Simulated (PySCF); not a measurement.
# C2H8BNO: core binding energies at several levels of theory

Aim: compute the core binding energies of C2H8BNO (`C=CO[BH2-][NH3+]`) at several levels, and see how far they spread and what each costs.

Programs: PySCF 2.14.0, with density-fitted response routines of our own. Each step states its level of theory. These are calculated values for one molecule in the gas phase, unless marked as measured. Atoms count from 0, in the outputs and in this text.

## Step 1: Starting geometry

13 atoms, charge 0, multiplicity 1; geometry from: GFN2-xTB. The atoms were then displaced at random by about 0.01 Å, so the start is not that level's minimum.

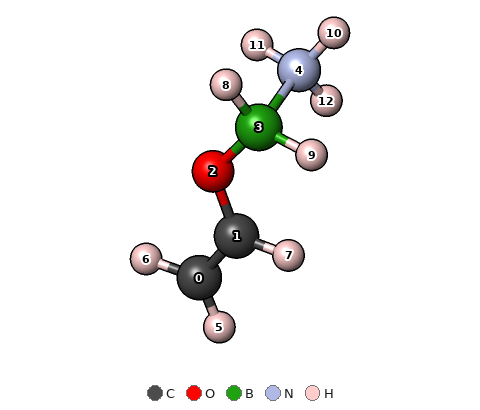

As it starts; carbon dark grey, oxygen red, boron green, nitrogen light blue, hydrogen pink, atoms numbered; sticks join atoms by distance.

## Step 2: Geometry optimisation at PBE0-D3(BJ)/def2-SVP

The job: settings as JSON, then the geometry in Å.

```
{"job": {"xc": "PBE0", "basis": "def2-SVP", "d3": "d3bj", "grid": 1, "shake": 0.01, "kind": "geom"}, "charge": 0, "multiplicity": 1}
C      2.494520    -0.009850     0.347810
C      1.279670    -0.440860    -0.037500
O      0.369490     0.299980    -0.708600
B     -0.917760    -0.154680    -0.896640
N     -1.789230     0.466190     0.474070
H      3.164550    -0.617100     0.855200
H      2.794950     1.020250     0.129040
H      1.006080    -1.457350     0.181730
H     -1.462830     0.399290    -1.790260
H     -1.123480    -1.337900    -0.803030
H     -2.779610     0.232250     0.462200
H     -1.651470     1.479020     0.466750
H     -1.379050     0.103860     1.308910
```

Started as:

```bash
$ OMP_NUM_THREADS=1 python probes_run.py task.json out
```

The driver reads the jobs from task.json and runs them one after another.

Standard output:

```text
step   0  E = -235.41846825  max force = 0.046530
step   1  E = -235.42476992  max force = 0.021145
step   2  E = -235.42536405  max force = 0.012418
step   3  E = -235.42580588  max force = 0.013056
step   4  E = -235.42636113  max force = 0.002899
step   5  E = -235.42639154  max force = 0.001418
step   6  E = -235.42639975  max force = 0.000277
optimisation converged
```

Run time: 34 s. Hardware: 1 thread of Intel Xeon Platinum 8259CL at 2.50GHz, shared host; peak memory 0.45 GiB.

Relaxation path:

```csv
step,energy from step 0 (eV),largest force component (eV/Å)
0,0.0000,2.3927
1,-0.1715,1.0873
2,-0.1876,0.6386
3,-0.1997,0.6714
4,-0.2148,0.1491
5,-0.2156,0.0729
6,-0.2158,0.0142
```

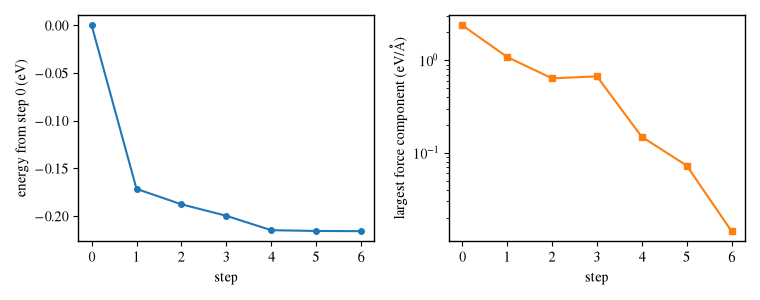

Energy and force, step by step.

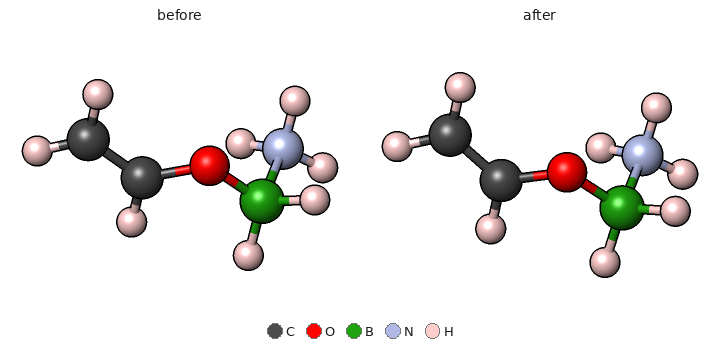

Before and after, at one scale.

Close pairs (by a distance rule), those that changed most:

```csv
bond,before (Å),after (Å),change (Å)
B3–N4,1.739,1.661,-0.078
O2–B3,1.378,1.442,+0.064
C0–H5,1.037,1.091,+0.054
B3–H8,1.184,1.222,+0.038
C1–H7,1.075,1.103,+0.027
B3–H9,1.205,1.229,+0.025
N4–H12,0.998,1.022,+0.024
C1–O2,1.352,1.335,-0.017
```

The end geometry stands in the next job.

```csv
at the end point,value
point group (found at 0.08 Å tolerance),C1
"rotational constants (GHz, main isotopes)","12.053, 2.689, 2.453"
dipole moment (D),5.82
```

## Step 3: X-ray photoelectron lines: SCAN, X2C

The job: settings as JSON, then the geometry in Å.

```
{"job": {"kind": "xps"}, "charge": 0, "multiplicity": 1}
C      2.393743     0.086547     0.551313
C      1.297098    -0.430886    -0.015909
O      0.445891     0.262227    -0.775934
B     -0.911466    -0.196471    -0.940351
N     -1.724980     0.458016     0.350941
H      3.063890    -0.553174     1.126598
H      2.653006     1.139414     0.416599
H      1.044747    -1.496374     0.113050
H     -1.454708     0.296920    -1.917478
H     -1.068934    -1.409517    -0.816582
H     -2.719361     0.229395     0.329696
H     -1.623590     1.474305     0.335208
H     -1.333822     0.122371     1.233441
```

Method: delta-SCF UKS SCAN, pcX-2 on the ionised atom, pcseg-1 elsewhere, spin-free X2C.

Standard output:

```text
ground state, core basis on atom 0 (C), 141 functions
  cycle   1  E = -235.74064835  |g| = 6.65e-01
  cycle   2  E = -235.55332093  |g| = 1.17e+00
  cycle   3  E = -235.83241259  |g| = 2.46e-01
  cycle   4  E = -235.84460000  |g| = 8.30e-02
  cycle   5  E = -235.84594734  |g| = 3.94e-02
  cycle   6  E = -235.84639000  |g| = 8.16e-03
  cycle   7  E = -235.84640650  |g| = 2.34e-03
  cycle   8  E = -235.84640651  |g| = 6.09e-04
  cycle   9  E = -235.84640740  |g| = 2.08e-04
  E(ground) = -235.85751366 Eh
hole in C 1s of atom 0
  cycle   1  E = -224.64030267  |g| = 1.51e+00
  cycle   2  E = -223.83627771  |g| = 1.89e+00
  cycle   3  E = -225.06055014  |g| = 6.10e-01
  cycle   4  E = -225.13562404  |g| = 4.52e-01
  cycle   5  E = -225.21466338  |g| = 6.98e-02
  cycle   6  E = -225.21614253  |g| = 2.72e-02
  cycle   7  E = -225.21650626  |g| = 7.76e-03
  cycle   8  E = -225.21654212  |g| = 2.66e-03
  cycle   9  E = -225.21654713  |g| = 1.18e-03
  cycle  10  E = -225.21655005  |g| = 4.54e-04
  E(ion) = -225.22801827 Eh   <S^2> = 0.7764   hole on atom = 1.000   binding energy = 289.243 eV
ground state, core basis on atom 1 (C), 141 functions
  cycle   1  E = -235.84820910  |g| = 6.12e-02
  cycle   2  E = -235.84752973  |g| = 5.62e-02
  cycle   3  E = -235.84786096  |g| = 4.50e-02
  cycle   4  E = -235.84839162  |g| = 7.99e-03
  cycle   5  E = -235.84840329  |g| = 1.34e-03
  cycle   6  E = -235.84840482  |g| = 3.31e-04
  E(ground) = -235.85951466 Eh
hole in C 1s of atom 1
  cycle   1  E = -224.56941095  |g| = 1.51e+00
  cycle   2  E = -223.41491667  |g| = 2.13e+00
  cycle   3  E = -224.99611388  |g| = 5.39e-01
  cycle   4  E = -225.01036157  |g| = 4.88e-01
  cycle   5  E = -225.13110097  |g| = 1.20e-01
  cycle   6  E = -225.13657790  |g| = 3.70e-02
  cycle   7  E = -225.13744217  |g| = 1.37e-02
  cycle   8  E = -225.13775344  |g| = 9.51e-03
  cycle   9  E = -225.13797415  |g| = 6.49e-03
  cycle  10  E = -225.13811888  |g| = 3.94e-03
  cycle  11  E = -225.13814481  |g| = 2.04e-03
  cycle  12  E = -225.13814995  |g| = 1.05e-03
  cycle  13  E = -225.13815206  |g| = 2.46e-04
  E(ion) = -225.14904438 Eh   <S^2> = 0.8676   hole on atom = 1.000   binding energy = 291.447 eV
ground state, core basis on atom 2 (O), 141 functions
  cycle   1  E = -235.87476966  |g| = 1.02e-01
  cycle   2  E = -235.87264113  |g| = 1.09e-01
  cycle   3  E = -235.87412676  |g| = 6.93e-02
  cycle   4  E = -235.87521086  |g| = 7.66e-03
  cycle   5  E = -235.87522673  |g| = 1.25e-03
  cycle   6  E = -235.87522720  |g| = 4.74e-04
  E(ground) = -235.88336903 Eh
hole in O 1s of atom 2
  cycle   1  E = -215.28891374  |g| = 2.23e+00
  cycle   2  E = -214.61225767  |g| = 2.31e+00
  cycle   3  E = -215.93505894  |g| = 6.21e-01
  cycle   4  E = -215.96758455  |g| = 5.12e-01
  cycle   5  E = -216.11681525  |g| = 6.92e-02
  cycle   6  E = -216.11850750  |g| = 2.47e-02
  cycle   7  E = -216.11880038  |g| = 6.49e-03
  cycle   8  E = -216.11881909  |g| = 2.88e-03
  cycle   9  E = -216.11882440  |g| = 1.15e-03
  cycle  10  E = -216.11882678  |g| = 7.66e-04
  cycle  11  E = -216.11883061  |g| = 5.98e-04
  cycle  12  E = -216.11883436  |g| = 3.21e-04
  E(ion) = -216.12896206 Eh   <S^2> = 0.7629   hole on atom = 1.000   binding energy = 537.545 eV
ground state, core basis on atom 3 (B), 141 functions
  cycle   1  E = -235.83844364  |g| = 8.89e-02
  cycle   2  E = -235.83569049  |g| = 1.43e-01
  cycle   3  E = -235.83936076  |g| = 2.72e-02
  cycle   4  E = -235.83947124  |g| = 1.63e-02
  cycle   5  E = -235.83954895  |g| = 3.75e-03
  cycle   6  E = -235.83955067  |g| = 4.09e-04
  E(ground) = -235.85240369 Eh
hole in B 1s of atom 3
  cycle   1  E = -228.25161887  |g| = 1.17e+00
  cycle   2  E = -226.31702416  |g| = 2.09e+00
  cycle   3  E = -228.50310666  |g| = 5.33e-01
  cycle   4  E = -228.62810119  |g| = 2.50e-01
  cycle   5  E = -228.65519731  |g| = 8.12e-02
  cycle   6  E = -228.65774743  |g| = 2.85e-02
  cycle   7  E = -228.65810524  |g| = 9.11e-03
  cycle   8  E = -228.65812947  |g| = 6.31e-03
  cycle   9  E = -228.65814648  |g| = 2.39e-03
  cycle  10  E = -228.65814969  |g| = 1.82e-03
  cycle  11  E = -228.65815165  |g| = 5.11e-04
  cycle  12  E = -228.65815298  |g| = 2.58e-04
  E(ion) = -228.67165078 Eh   <S^2> = 0.7697   hole on atom = 1.000   binding energy = 195.398 eV
ground state, core basis on atom 4 (N), 141 functions
  cycle   1  E = -235.85731573  |g| = 7.21e-02
  cycle   2  E = -235.85731619  |g| = 8.62e-03
  cycle   3  E = -235.85729991  |g| = 1.22e-02
  cycle   4  E = -235.85733176  |g| = 1.74e-03
  cycle   5  E = -235.85733275  |g| = 4.12e-04
  E(ground) = -235.86634183 Eh
hole in N 1s of atom 4
  cycle   1  E = -220.18459697  |g| = 1.85e+00
  cycle   2  E = -216.54580961  |g| = 2.82e+00
  cycle   3  E = -220.53421859  |g| = 7.58e-01
  cycle   4  E = -220.80118720  |g| = 3.63e-01
  cycle   5  E = -220.84399684  |g| = 1.96e-01
  cycle   6  E = -220.85610066  |g| = 8.62e-02
  cycle   7  E = -220.85951531  |g| = 2.35e-02
  cycle   8  E = -220.85979934  |g| = 9.85e-03
  cycle   9  E = -220.85984865  |g| = 1.88e-03
  cycle  10  E = -220.85985028  |g| = 9.65e-04
  cycle  11  E = -220.85985072  |g| = 2.68e-04
  E(ion) = -220.86826127 Eh   <S^2> = 0.7647   hole on atom = 1.000   binding energy = 408.119 eV
```

It took 38 s on 1 thread of Intel Xeon Platinum 8259CL at 2.50GHz, shared host; peak memory 0.51 GiB.

Binding energies by hole, beside the orbital energy of the ground state; the difference holds orbital relaxation and, for a density functional, its self-interaction error:

```csv
hole,stands for,environment,ΔSCF (eV),−ε (eV),⟨S²⟩
C1s on C0,C0,β carbon of an enol-ether or enamine type C=C,289.24,272.6,0.776
C1s on C1,C1,alkene carbon bearing oxygen,291.45 (doubtful),274.6,0.868
O1s on O2,O2,"oxygen bonded to C, B",537.54,516.2,0.763
B1s on B3,B3,"boron bonded to N, O, 2 H",195.40,179.5,0.770
N1s on N4,N4,donor nitrogen of a Lewis adduct,408.12,388.3,0.765
```

Doubtful: the ion did not converge, its hole moved, or its ⟨S²⟩ is well above 0.75.

## Step 4: Core-electron binding energies: B3LYP, X2C

Settings changed since step 3:

```diff
@@ -1,2 +1,2 @@
-{"job": {"kind": "xps"}, "charge": 0, "multiplicity": 1}
+{"job": {"kind": "xps", "xc": "B3LYP"}, "charge": 0, "multiplicity": 1}
 C      2.393743     0.086547     0.551313
```

Method: delta-SCF UKS B3LYP, pcX-2 on the ionised atom, pcseg-1 elsewhere, spin-free X2C.

Standard output:

```text
ground state, core basis on atom 0 (C), 141 functions
  cycle   1  E = -235.87472638  |g| = 6.59e-01
  cycle   2  E = -235.74467053  |g| = 1.06e+00
  cycle   3  E = -235.96824735  |g| = 1.71e-01
  cycle   4  E = -235.97362096  |g| = 6.59e-02
  cycle   5  E = -235.97455019  |g| = 2.36e-02
  cycle   6  E = -235.97470176  |g| = 4.31e-03
  cycle   7  E = -235.97470610  |g| = 1.11e-03
  cycle   8  E = -235.97470623  |g| = 2.21e-04
  E(ground) = -235.97487000 Eh
hole in C 1s of atom 0
  cycle   1  E = -224.77103438  |g| = 1.51e+00
  cycle   2  E = -224.15715263  |g| = 1.81e+00
  cycle   3  E = -225.24789487  |g| = 4.77e-01
  cycle   4  E = -225.28660411  |g| = 3.71e-01
  cycle   5  E = -225.33869755  |g| = 4.83e-02
  cycle   6  E = -225.33949360  |g| = 1.79e-02
  cycle   7  E = -225.33966314  |g| = 3.05e-03
  cycle   8  E = -225.33967201  |g| = 1.33e-03
  cycle   9  E = -225.33967460  |g| = 6.16e-04
  cycle  10  E = -225.33967514  |g| = 2.47e-04
  E(ion) = -225.33984467 Eh   <S^2> = 0.7649   hole on atom = 1.000   binding energy = 289.394 eV
ground state, core basis on atom 1 (C), 141 functions
  cycle   1  E = -235.97642342  |g| = 4.54e-02
  cycle   2  E = -235.97629797  |g| = 3.15e-02
  cycle   3  E = -235.97642967  |g| = 2.03e-02
  cycle   4  E = -235.97652285  |g| = 4.94e-03
  cycle   5  E = -235.97652921  |g| = 7.91e-04
  cycle   6  E = -235.97652916  |g| = 1.46e-04
  E(ground) = -235.97672824 Eh
hole in C 1s of atom 1
  cycle   1  E = -224.70239240  |g| = 1.51e+00
  cycle   2  E = -223.85952204  |g| = 1.98e+00
  cycle   3  E = -225.17938808  |g| = 4.23e-01
  cycle   4  E = -225.21472194  |g| = 3.00e-01
  cycle   5  E = -225.25782090  |g| = 9.24e-02
  cycle   6  E = -225.26103943  |g| = 2.03e-02
  cycle   7  E = -225.26127366  |g| = 5.02e-03
  cycle   8  E = -225.26133293  |g| = 3.18e-03
  cycle   9  E = -225.26137682  |g| = 2.08e-03
  cycle  10  E = -225.26140243  |g| = 1.24e-03
  cycle  11  E = -225.26140515  |g| = 4.92e-04
  E(ion) = -225.26165597 Eh   <S^2> = 0.7859   hole on atom = 1.000   binding energy = 291.572 eV
ground state, core basis on atom 2 (O), 141 functions
  cycle   1  E = -236.00140507  |g| = 6.85e-02
  cycle   2  E = -236.00106432  |g| = 5.22e-02
  cycle   3  E = -236.00126041  |g| = 3.94e-02
  cycle   4  E = -236.00154229  |g| = 4.86e-03
  cycle   5  E = -236.00154793  |g| = 5.47e-04
  cycle   6  E = -236.00154721  |g| = 1.02e-04
  E(ground) = -236.00160682 Eh
hole in O 1s of atom 2
  cycle   1  E = -215.43167649  |g| = 2.24e+00
  cycle   2  E = -214.93727196  |g| = 2.24e+00
  cycle   3  E = -216.16411359  |g| = 4.61e-01
  cycle   4  E = -216.18344913  |g| = 3.69e-01
  cycle   5  E = -216.25532006  |g| = 4.21e-02
  cycle   6  E = -216.25592795  |g| = 1.32e-02
  cycle   7  E = -216.25601211  |g| = 2.62e-03
  cycle   8  E = -216.25601396  |g| = 1.25e-03
  cycle   9  E = -216.25601585  |g| = 2.79e-04
  E(ion) = -216.25609254 Eh   <S^2> = 0.7567   hole on atom = 1.000   binding energy = 537.303 eV
ground state, core basis on atom 3 (B), 141 functions
  cycle   1  E = -235.97018819  |g| = 5.22e-02
  cycle   2  E = -235.96960150  |g| = 7.05e-02
  cycle   3  E = -235.97046646  |g| = 1.43e-02
  cycle   4  E = -235.97049911  |g| = 6.98e-03
  cycle   5  E = -235.97051206  |g| = 1.24e-03
  cycle   6  E = -235.97051146  |g| = 1.68e-04
  E(ground) = -235.97056448 Eh
hole in B 1s of atom 3
  cycle   1  E = -228.36480204  |g| = 1.17e+00
  cycle   2  E = -227.24948465  |g| = 1.80e+00
  cycle   3  E = -228.68872865  |g| = 4.16e-01
  cycle   4  E = -228.75646223  |g| = 2.22e-01
  cycle   5  E = -228.77692534  |g| = 6.28e-02
  cycle   6  E = -228.77835123  |g| = 2.26e-02
  cycle   7  E = -228.77855603  |g| = 7.82e-03
  cycle   8  E = -228.77858325  |g| = 2.28e-03
  cycle   9  E = -228.77858670  |g| = 8.69e-04
  cycle  10  E = -228.77858698  |g| = 5.27e-04
  cycle  11  E = -228.77858711  |g| = 1.30e-04
  E(ion) = -228.77861056 Eh   <S^2> = 0.7590   hole on atom = 1.000   binding energy = 195.703 eV
ground state, core basis on atom 4 (N), 141 functions
  cycle   1  E = -235.98396951  |g| = 5.42e-02
  cycle   2  E = -235.98391284  |g| = 2.62e-02
  cycle   3  E = -235.98395813  |g| = 2.18e-02
  cycle   4  E = -235.98404781  |g| = 2.19e-03
  cycle   5  E = -235.98404926  |g| = 5.33e-04
  cycle   6  E = -235.98404938  |g| = 1.25e-04
  E(ground) = -235.98404277 Eh
hole in N 1s of atom 4
  cycle   1  E = -220.31856354  |g| = 1.86e+00
  cycle   2  E = -218.51949983  |g| = 2.34e+00
  cycle   3  E = -220.75634800  |g| = 6.58e-01
  cycle   4  E = -220.96544000  |g| = 2.17e-01
  cycle   5  E = -220.98567786  |g| = 7.68e-02
  cycle   6  E = -220.98776504  |g| = 3.41e-02
  cycle   7  E = -220.98821722  |g| = 6.08e-03
  cycle   8  E = -220.98823524  |g| = 1.51e-03
  cycle   9  E = -220.98823591  |g| = 1.06e-03
  cycle  10  E = -220.98823674  |g| = 6.07e-04
  cycle  11  E = -220.98823687  |g| = 1.28e-04
  E(ion) = -220.98824020 Eh   <S^2> = 0.7587   hole on atom = 1.000   binding energy = 408.057 eV
```

Wall time 41 s (1 thread of Intel Xeon Platinum 8259CL at 2.50GHz, shared host); peak memory 0.54 GiB.

The holes in one table. −ε is the ground-state orbital energy:

```csv
hole,stands for,environment,ΔSCF (eV),−ε (eV),⟨S²⟩
C1s on C0,C0,β carbon of an enol-ether or enamine type C=C,289.39,276.0,0.765
C1s on C1,C1,alkene carbon bearing oxygen,291.57,277.9,0.786
O1s on O2,O2,"oxygen bonded to C, B",537.30,520.3,0.757
B1s on B3,B3,"boron bonded to N, O, 2 H",195.70,183.2,0.759
N1s on N4,N4,donor nitrogen of a Lewis adduct,408.06,392.1,0.759
```

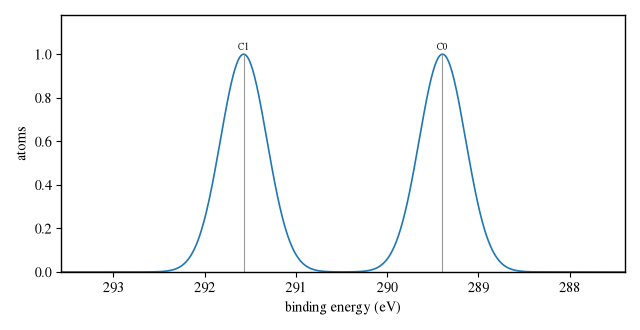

The C1s photoelectron lines, weighted by the number of atoms. Lines are broadened to a width of 0.60 eV (Gaussian).

## Step 5: X-ray photoelectron lines: PBE0, X2C

Settings changed since step 4:

```diff
@@ -1,2 +1,2 @@
-{"job": {"kind": "xps", "xc": "B3LYP"}, "charge": 0, "multiplicity": 1}
+{"job": {"kind": "xps", "xc": "PBE0"}, "charge": 0, "multiplicity": 1}
 C      2.393743     0.086547     0.551313
```

Method: delta-SCF UKS PBE0, pcX-2 on the ionised atom, pcseg-1 elsewhere, spin-free X2C.

Standard output:

```text
ground state, core basis on atom 0 (C), 141 functions
  cycle   1  E = -235.59379658  |g| = 6.02e-01
  cycle   2  E = -235.52504201  |g| = 8.74e-01
  cycle   3  E = -235.67493103  |g| = 1.34e-01
  cycle   4  E = -235.67816082  |g| = 5.19e-02
  cycle   5  E = -235.67873953  |g| = 1.82e-02
  cycle   6  E = -235.67882982  |g| = 3.02e-03
  cycle   7  E = -235.67883209  |g| = 7.68e-04
  cycle   8  E = -235.67883145  |g| = 1.52e-04
  E(ground) = -235.67898155 Eh
hole in C 1s of atom 0
  cycle   1  E = -224.49655644  |g| = 1.51e+00
  cycle   2  E = -224.03570326  |g| = 1.68e+00
  cycle   3  E = -224.98608303  |g| = 4.39e-01
  cycle   4  E = -225.02643951  |g| = 3.15e-01
  cycle   5  E = -225.06409022  |g| = 4.35e-02
  cycle   6  E = -225.06477615  |g| = 1.46e-02
  cycle   7  E = -225.06489766  |g| = 3.10e-03
  cycle   8  E = -225.06491172  |g| = 1.51e-03
  cycle   9  E = -225.06491630  |g| = 7.03e-04
  cycle  10  E = -225.06491770  |g| = 1.94e-04
  E(ion) = -225.06509516 Eh   <S^2> = 0.7704   hole on atom = 1.000   binding energy = 288.819 eV
ground state, core basis on atom 1 (C), 141 functions
  cycle   1  E = -235.68101286  |g| = 6.06e-02
  cycle   2  E = -235.68088936  |g| = 3.08e-02
  cycle   3  E = -235.68091368  |g| = 2.85e-02
  cycle   4  E = -235.68111248  |g| = 4.28e-03
  cycle   5  E = -235.68111874  |g| = 4.47e-04
  E(ground) = -235.68130753 Eh
hole in C 1s of atom 1
  cycle   1  E = -224.42820786  |g| = 1.51e+00
  cycle   2  E = -223.76370167  |g| = 1.84e+00
  cycle   3  E = -224.91287448  |g| = 4.02e-01
  cycle   4  E = -224.95523598  |g| = 2.46e-01
  cycle   5  E = -224.98390767  |g| = 7.87e-02
  cycle   6  E = -224.98632583  |g| = 1.79e-02
  cycle   7  E = -224.98656210  |g| = 5.90e-03
  cycle   8  E = -224.98668363  |g| = 4.23e-03
  cycle   9  E = -224.98679467  |g| = 2.69e-03
  cycle  10  E = -224.98684392  |g| = 1.48e-03
  cycle  11  E = -224.98684855  |g| = 5.96e-04
  cycle  12  E = -224.98684839  |g| = 1.57e-04
  E(ion) = -224.98710975 Eh   <S^2> = 0.8114   hole on atom = 1.000   binding energy = 291.004 eV
ground state, core basis on atom 2 (O), 141 functions
  cycle   1  E = -235.70651991  |g| = 9.12e-02
  cycle   2  E = -235.70630069  |g| = 4.49e-02
  cycle   3  E = -235.70624697  |g| = 4.80e-02
  cycle   4  E = -235.70665481  |g| = 4.33e-03
  cycle   5  E = -235.70665995  |g| = 5.86e-04
  cycle   6  E = -235.70665905  |g| = 1.31e-04
  E(ground) = -235.70666874 Eh
hole in O 1s of atom 2
  cycle   1  E = -215.15098828  |g| = 2.24e+00
  cycle   2  E = -214.79100173  |g| = 2.13e+00
  cycle   3  E = -215.90229695  |g| = 4.22e-01
  cycle   4  E = -215.92639859  |g| = 3.13e-01
  cycle   5  E = -215.97744840  |g| = 3.66e-02
  cycle   6  E = -215.97791957  |g| = 1.04e-02
  cycle   7  E = -215.97797157  |g| = 2.24e-03
  cycle   8  E = -215.97797405  |g| = 1.08e-03
  cycle   9  E = -215.97797439  |g| = 3.30e-04
  E(ion) = -215.97800589 Eh   <S^2> = 0.7580   hole on atom = 1.000   binding energy = 536.844 eV
ground state, core basis on atom 3 (B), 141 functions
  cycle   1  E = -235.67375954  |g| = 6.60e-02
  cycle   2  E = -235.67306981  |g| = 7.84e-02
  cycle   3  E = -235.67412775  |g| = 1.83e-02
  cycle   4  E = -235.67418550  |g| = 7.20e-03
  cycle   5  E = -235.67419907  |g| = 1.01e-03
  cycle   6  E = -235.67419955  |g| = 1.38e-04
  E(ground) = -235.67425380 Eh
hole in B 1s of atom 3
  cycle   1  E = -228.09626251  |g| = 1.18e+00
  cycle   2  E = -227.45682305  |g| = 1.51e+00
  cycle   3  E = -228.44517283  |g| = 3.53e-01
  cycle   4  E = -228.49517028  |g| = 1.73e-01
  cycle   5  E = -228.50767539  |g| = 4.87e-02
  cycle   6  E = -228.50854319  |g| = 1.61e-02
  cycle   7  E = -228.50865878  |g| = 5.28e-03
  cycle   8  E = -228.50867195  |g| = 2.27e-03
  cycle   9  E = -228.50867555  |g| = 7.08e-04
  cycle  10  E = -228.50867641  |g| = 4.75e-04
  E(ion) = -228.50870771 Eh   <S^2> = 0.7634   hole on atom = 1.000   binding energy = 194.984 eV
ground state, core basis on atom 4 (N), 141 functions
  cycle   1  E = -235.68847548  |g| = 7.27e-02
  cycle   2  E = -235.68844939  |g| = 2.01e-02
  cycle   3  E = -235.68842886  |g| = 2.27e-02
  cycle   4  E = -235.68852684  |g| = 1.88e-03
  cycle   5  E = -235.68852680  |g| = 2.64e-04
  E(ground) = -235.68851782 Eh
hole in N 1s of atom 4
  cycle   1  E = -220.03972398  |g| = 1.86e+00
  cycle   2  E = -218.41067849  |g| = 2.21e+00
  cycle   3  E = -220.48147931  |g| = 6.54e-01
  cycle   4  E = -220.69387035  |g| = 1.84e-01
  cycle   5  E = -220.70839327  |g| = 6.67e-02
  cycle   6  E = -220.71015128  |g| = 2.83e-02
  cycle   7  E = -220.71051733  |g| = 7.05e-03
  cycle   8  E = -220.71053842  |g| = 3.36e-03
  cycle   9  E = -220.71054307  |g| = 1.16e-03
  cycle  10  E = -220.71054407  |g| = 4.19e-04
  E(ion) = -220.71054264 Eh   <S^2> = 0.7605   hole on atom = 1.000   binding energy = 407.571 eV
```

Run time: 40 s. Hardware: 1 thread of Intel Xeon Platinum 8259CL at 2.50GHz, shared host; peak memory 0.54 GiB.

The holes in one table. −ε is the ground-state orbital energy:

```csv
hole,stands for,environment,ΔSCF (eV),−ε (eV),⟨S²⟩
C1s on C0,C0,β carbon of an enol-ether or enamine type C=C,288.82,277.3,0.770
C1s on C1,C1,alkene carbon bearing oxygen,291.00,279.2,0.811
O1s on O2,O2,"oxygen bonded to C, B",536.84,522.5,0.758
B1s on B3,B3,"boron bonded to N, O, 2 H",194.98,184.1,0.763
N1s on N4,N4,donor nitrogen of a Lewis adduct,407.57,393.9,0.760
```

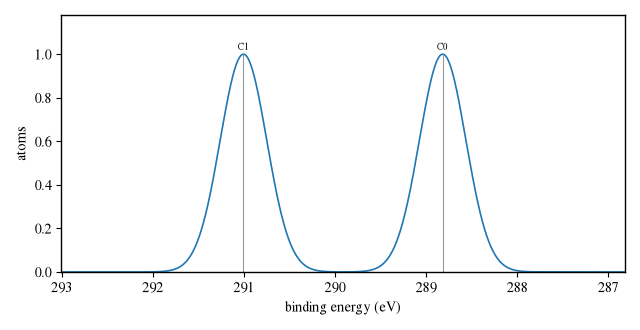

The C1s photoelectron lines, weighted by the number of atoms. Lines are broadened to a width of 0.60 eV (Gaussian).

[end of part 1 of 3]
